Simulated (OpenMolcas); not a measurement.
# A workflow on BHSClF (SMILES FB(S)Cl)

Wanted: a series of 11 runs (HF/ANO-R0, CASSCF(4,4)/ANO-R1, CASPT2(4,4)/ANO-R1, MRCI(4,4)/ANO-R1, CASPT2[IPEA 0](4,4)/ANO-R1, CASPT2[IPEA 0](3,4)/ANO-R1, DMRG(4,4)/ANO-R1) of BClFHS. 

The results are computed with OpenMolcas 26.06.

1 further run of the same task is left out (it didn't finish).

### 1 The system as given

The species is BHSClF (5 atoms), meant as a singlet with charge 0. SMILES: `FB(S)Cl`. The shape is that of a PBE0-D4/def2-TZVP optimisation. This is one conformer, not always the lowest.

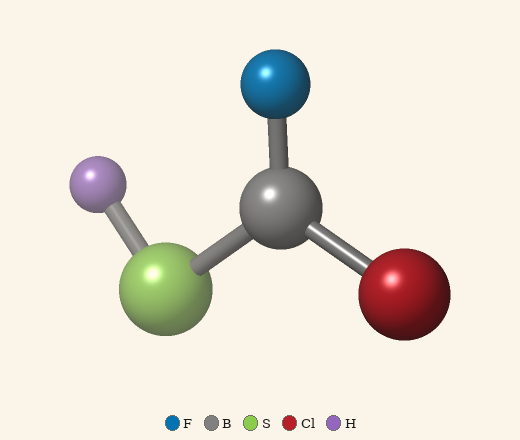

The structure, seen from a chosen angle (fluorine blue, boron grey, sulfur green, chlorine red, hydrogen purple).

### 2 A single-point energy at HF/ANO-R0 (sfX2C) (run 1)

Contents of step1.input:

```
* BClFHS Hartree-Fock
>>> EXPORT MOLCAS_PRINT=2
&gateway
basisset
F.ANO-R0....
F1 -0.530000 -1.166500 0.714900 angstrom
End of Basis
basisset
B.ANO-R0....
B2 -0.425100 -0.151000 -0.119600 angstrom
End of Basis
basisset
S.ANO-R0....
S3 1.059600 0.851000 -0.211000 angstrom
End of Basis
basisset
Cl.ANO-R0....
Cl4 -1.776300 0.224400 -1.165000 angstrom
End of Basis
basisset
H.ANO-R0....
H5 1.721700 0.168500 0.739200 angstrom
End of Basis
finite
rx2c
&seward
&scf
prorbitals=1 2
```

Launch:

```sh
$ export MOLCAS_MEM=1860
$ pymolcas step1.input > step1.log
```

Standard output:

```text
--- Start Module: gateway ---
[...]
--- Stop Module: gateway /rc=_RC_ALL_IS_WELL_ ---
--- Start Module: seward ---
[...]
      Basis functions           29
--- Stop Module: seward /rc=_RC_ALL_IS_WELL_ ---
[...]
--- Start Module: scf ---
[...]
       Convergence after  10 Iterations
[...]
::    Total SCF energy                               -984.1246868428
[...]
      Total spin, S                                     0.0000000000
[...]
      Total electronic charge=   48.000000
      Total            charge=   -0.000000
[...]
      Dipole Moment (debye):
      Origin of the operator (angstrom)=   -0.4211    0.1164   -0.3519
                   X=  5.2419E-01               Y= -7.5872E-01               Z=  9.4371E-01           Total=  1.3195E+00
      Quadrupole Moment (debye*angstrom):
[...]
--- Stop Module: scf /rc=_RC_ALL_IS_WELL_ ---
[...]
```

Wall time 2.7 s (1 thread of Arm Neoverse V1, shared host); peak memory 0.38 GiB.

### 3 The excited states at CASSCF(4,4)/ANO-R1 (sfX2C, 2 states averaged) (run 2)

Contents of step2.inp:

```
>>> EXPORT MOLCAS_PRINT=2

&GATEWAY
 BasisSet
 F.ANO-R0....
 F1 -0.530000 -1.166500 0.714900 angstrom
 End of Basis
 BasisSet
 B.ANO-R0....
 B2 -0.425100 -0.151000 -0.119600 angstrom
 End of Basis
 BasisSet
 S.ANO-R0....
 S3 1.059600 0.851000 -0.211000 angstrom
 End of Basis
 BasisSet
 Cl.ANO-R0....
 Cl4 -1.776300 0.224400 -1.165000 angstrom
 End of Basis
 BasisSet
 H.ANO-R0....
 H5 1.721700 0.168500 0.739200 angstrom
 End of Basis
 Finite
 RX2C

&SEWARD

&RASSCF
 FileOrb=$CurrDir/step1.ScfOrb
 Spin=1
 Nactel=4 0 0
 Inactive=22
 Ras2=4
 CIRoot=2 2 1
 OrbListing=Nothing
>>> COPY $Project.RunFile RUNFIL1
>>> COPY $Project.RasOrb INPORB

&GATEWAY
 BasisSet
 F.ANO-R1....
 F1 -0.530000 -1.166500 0.714900 angstrom
 End of Basis
 BasisSet
 B.ANO-R1....
 B2 -0.425100 -0.151000 -0.119600 angstrom
 End of Basis
 BasisSet
 S.ANO-R1....
 S3 1.059600 0.851000 -0.211000 angstrom
 End of Basis
 BasisSet
 Cl.ANO-R1....
 Cl4 -1.776300 0.224400 -1.165000 angstrom
 End of Basis
 BasisSet
 H.ANO-R1....
 H5 1.721700 0.168500 0.739200 angstrom
 End of Basis
 Finite
 RX2C

&SEWARD
>>> COPY $Project.RunFile RUNFIL2

&EXPBAS

&RASSCF
 FileOrb=$Project.ExpOrb
 Spin=1
 Nactel=4 0 0
 Inactive=22
 Ras2=4
 CIRoot=2 2 1
 OrbListing=Few
```

Launch:

```sh
$ export MOLCAS_MEM=1860
$ pymolcas step2.inp > step2.log
```

Standard output:

```text
--- Start Module: gateway ---
[...]
--- Stop Module: gateway /rc=_RC_ALL_IS_WELL_ ---
[...]
      Basis functions           29
[...]
      Number of active orbitals                  4
[...]
      Spin quantum number                      0.0
[...]
      Active orbitals                            4
[...]
      Number of CSFs                            20
[...]
      Number of root(s) required                 2
[...]
      Convergence after 15 iterations
[...]
      printout of CI-coefficients larger than  0.05 for root  1
      energy=    -984.136700
      conf/sym  1111     Coeff  Weight
             1  2200  -0.98913 0.97839
             5  u20d  -0.08961 0.00803
            14  0202   0.09182 0.00843
[...]
      Natural orbitals and occupation numbers for root  1
      sym 1:   1.980050   1.992813   0.006370   0.020767
      Natural orbitals and occupation numbers for root  2
      sym 1:   1.999258   1.000281   0.000618   0.999843
      ************************************************************************************************************************
      *                                                    Final results                                                     *
[...]
::    RASSCF root number  1 Total energy:   -984.13669986
::    RASSCF root number  2 Total energy:   -983.88313044
[...]
      Basis functions           69
[...]
--- Start Module: expbas ---
[...]
--- Stop Module: expbas /rc=_RC_ALL_IS_WELL_ ---
--- Start Module: rasscf ---
[...]
      Convergence after 64 iterations
[...]
      Natural orbitals and occupation numbers for root  1
      sym 1:   1.995549   1.986205   0.014857   0.003390
      Natural orbitals and occupation numbers for root  2
      sym 1:   1.983799   1.000031   0.016253   0.999916
      ************************************************************************************************************************
      *                                                    Final results                                                     *
[...]
::    RASSCF root number  1 Total energy:   -984.54482254
::    RASSCF root number  2 Total energy:   -984.29023671
[...]
      Total electronic charge=   48.000000
      Total            charge=   -0.000000
[...]
      Dipole Moment (debye):
      Origin of the operator (angstrom)=   -0.4211    0.1164   -0.3519
                   X= -8.6099E-01               Y=  9.8308E-01               Z= -1.3192E+00           Total=  1.8569E+00
      Quadrupole Moment (debye*angstrom):
[...]
--- Stop Module: rasscf /rc=_RC_ALL_IS_WELL_ ---
[...]
```

Run time: 21 s. Hardware: 1 thread of Arm Neoverse V1, shared host; peak memory 0.43 GiB.

### 4 An optimisation with harmonic vibrations at CASSCF(4,4)/ANO-R1 (sfX2C) (run 3)

Contents of step3.input:

```
* BClFHS CASSCF
>>> EXPORT MOLCAS_PRINT=2
&gateway
basisset
F.ANO-R1....
F1 -0.530000 -1.166500 0.714900 angstrom
End of Basis
basisset
B.ANO-R1....
B2 -0.425100 -0.151000 -0.119600 angstrom
End of Basis
basisset
S.ANO-R1....
S3 1.059600 0.851000 -0.211000 angstrom
End of Basis
basisset
Cl.ANO-R1....
Cl4 -1.776300 0.224400 -1.165000 angstrom
End of Basis
basisset
H.ANO-R1....
H5 1.721700 0.168500 0.739200 angstrom
End of Basis
finite
rx2c
>>> COPY $CurrDir/step2.RasOrb $Project.RasOrb
>>> EXPORT MOLCAS_MAXITER=40
>>> Do While
&seward
&rasscf
fileorb = $Project.RasOrb
spin = 1
nactel = 4 0 0
inactive = 22
ras2 = 4
orblisting = Nothing
&slapaf
>>> EndDo
&mckinley
```

Launch:

```sh
$ export MOLCAS_MEM=1860
$ pymolcas step3.input > step3.log
```

Standard output:

```text
--- Start Module: gateway ---

                                              &GATEWAY

                       available to each process: 1.9 GB of memory, 1 thread

++    Symmetry information:
      ---------------------

                    Character Table for C1

                             E
                    a        1  x, y, xy, Rz, z, xz, Ry, yz, Rx, I
--

++    Basis set information:
      ----------------------

      Basis set label: F.ANO-R...3S2P1D.

      Electronic valence basis set:
      ------------------
      Associated Effective Charge   9.000000 au
      Associated Actual Charge      9.000000 au
      Nuclear Model: Finite nucleus - Gaussian distribution
        Gaussian exponent, Xi/bohr**(-2):  5.35469E+08

[... 249 lines left out ...]
      conf/sym  1111     Coeff  Weight
[... 196 lines left out ...]
 Convergence criterion on step/parameter<=: 3.0E-04
[... 274 lines left out ...]
       +  Value      Threshold Converged? +  Value      Threshold Converged? +
[... 301 lines left out ...]
 Convergence not reached yet!
[... 327 lines left out ...]
      Convergence after  4 iterations
[... 129 lines left out ...]
      Natural orbitals for root   1 are written to the RASORB.1 file
[... 173 lines left out ...]
      Perturbation no:    8 converged in  104 steps.
[... 1 line left out ...]
 Process perturbation number                     9
        Iteration         Delta     Res(kappa) Res(CI)
            1          0.0027348   0.4723910   0.2081944  -0.0064320   0.0259682
            2         -0.0019121   0.2106109   0.2533334  -0.0193051   0.0056459
            3         -0.0009989   0.1545457   0.2152253  -0.0114133   0.0042775
[... 195 lines of this table left out ...]
           **         -0.0000000   0.0008537   0.0022165  -0.0000012   0.0000009
      No convergence for perturbation no:    9. Increase Iter.
--- Stop Module: mclr /rc=_RC_NOT_CONVERGED_ ---
--- Module mclr spent 24 seconds ---

.#######################.
.# Convergence problem #.
.#######################.

    Timing: Wall=529.16 User=504.22 System=24.57
```

Run time: 8.8 min. Hardware: 1 thread of Arm Neoverse V1, shared host; peak memory 0.62 GiB.

The iterations ended before the threshold was met.

Runs 4 to 10 aren't shown in full; the table further down has their settings and results.

### 5 The energy at DMRG(4,4)/ANO-R1 (sfX2C, bond dimension 64) (run 11)

Contents of step11.inp:

```
&gateway
basisset
F.ANO-R1....
F1 -0.530000 -1.166500 0.714900 angstrom
End of Basis
basisset
B.ANO-R1....
B2 -0.425100 -0.151000 -0.119600 angstrom
End of Basis
basisset
S.ANO-R1....
S3 1.059600 0.851000 -0.211000 angstrom
End of Basis
basisset
Cl.ANO-R1....
Cl4 -1.776300 0.224400 -1.165000 angstrom
End of Basis
basisset
H.ANO-R1....
H5 1.721700 0.168500 0.739200 angstrom
End of Basis
finite
rx2c
&seward
&rasscf
fileorb=$CurrDir/step2.RasOrb
spin=1
nactel=4 0 0
inactive=22
ras2=4
orblisting=Few
dmrg
rginput
nsweeps = 4
max_bond_dimension = 64
EndRG
```

Launch:

```sh
$ export MOLCAS_MEM=1860
$ pymolcas step11.inp > step11.log
```

Standard output:

```text
--- Start Module: gateway ---
[...]
--- Stop Module: gateway /rc=_RC_ALL_IS_WELL_ ---
--- Start Module: seward ---
[...]
      Basis functions           69
--- Stop Module: seward /rc=_RC_ALL_IS_WELL_ ---
[...]
--- Start Module: rasscf ---
[...]
      Number of active orbitals                  4
[...]
      Spin quantum number                      0.0
[...]
      Active orbitals                            4
[...]
      Jacobi-Davidson threshold                   0.100E-10
[...]
      Number of root(s) required                 1
[...]
      Convergence after 45 iterations
[...]
      Natural orbitals and occupation numbers for root  1
      sym 1:   1.973051   1.985738   0.026403   0.014808
      ************************************************************************************************************************
      *                                                    Final results                                                     *
[...]
::    RASSCF root number  1 Total energy:   -984.56429932
[...]
      Total electronic charge=   48.000000
      Total            charge=   -0.000000
[...]
      Dipole Moment (debye):
      Origin of the operator (angstrom)=   -0.4211    0.1164   -0.3519
                   X=  1.0510E+00               Y=  7.6200E-02               Z=  4.9144E-01           Total=  1.1627E+00
      Quadrupole Moment (debye*angstrom):
[...]
--- Stop Module: rasscf /rc=_RC_ALL_IS_WELL_ ---
[...]
```

Wall time 24 s (1 thread of Arm Neoverse V1, shared host); peak memory 0.43 GiB.

### 6 Overview of the runs

```tsv
run	level	start basis	task	partner	energy (Eh)	dipole moment (D) of the reference	wall time
1	HF/ANO-R0 (sfX2C)	–	energy	base	-984.124687	1.32	2.7 s
2	CASSCF(4,4)/ANO-R1 (sfX2C, 2 states averaged)	ANO-R0	excited	base	-984.544823	1.31	21 s
3	CASSCF(4,4)/ANO-R1 (sfX2C)	–	frequencies	base	not converged	–	8.8 min
4	CASPT2(4,4)/ANO-R1 (sfX2C, casscf solver Tight, ipea shift 0.25 Eh, pt2 variant XDW, 2 states averaged)	–	excited	base	refused	–	9.3 s
5	CASSCF(4,4)/ANO-R1 (sfX2C, 2 states averaged)	–	excited	base	-984.544822	1.31	9.6 s
6	MRCI(4,4)/ANO-R1 (sfX2C, 2 states averaged)	–	excited	base	-985.039528	1.31	5.9 min
7	CASPT2[IPEA 0](4,4)/ANO-R1 (sfX2C, ipea shift 0 Eh, pt2 variant SS)	–	energy	rattled	-985.085525	1.60	14 s
8	CASPT2[IPEA 0](4,4)/ANO-R1 (sfX2C, ipea shift 0 Eh, pt2 variant XDW, 2 states averaged)	–	excited	base	refused	–	9 s
9	CASPT2[IPEA 0](3,4)/ANO-R1 (sfX2C, ipea shift 0 Eh, pt2 variant SS)	–	energy	cation	-984.703565	–	12 s
10	CASPT2(4,4)/ANO-R1 (sfX2C, ipea shift 0.25 Eh, pt2 variant MS, 2 states averaged, sigma2 shift 0.3)	–	excited	base	-985.084495	1.31	11 s
11	DMRG(4,4)/ANO-R1 (sfX2C, bond dimension 64)	–	energy	base	-984.564299	1.16	24 s
```

### 7 Outcome

| quantity | value |
| --- | --- |
| run 11, DMRG(4,4)/ANO-R1: total energy | -984.56430 Eh |
| run 11, DMRG(4,4)/ANO-R1: dipole moment (CASSCF density) | 1.16 D |

**Reading.** In run 1 the basis is minimal, so the values are rough. All runs together took 17 min, the longest 8.8 min. 3 of the 11 runs did not end normally.
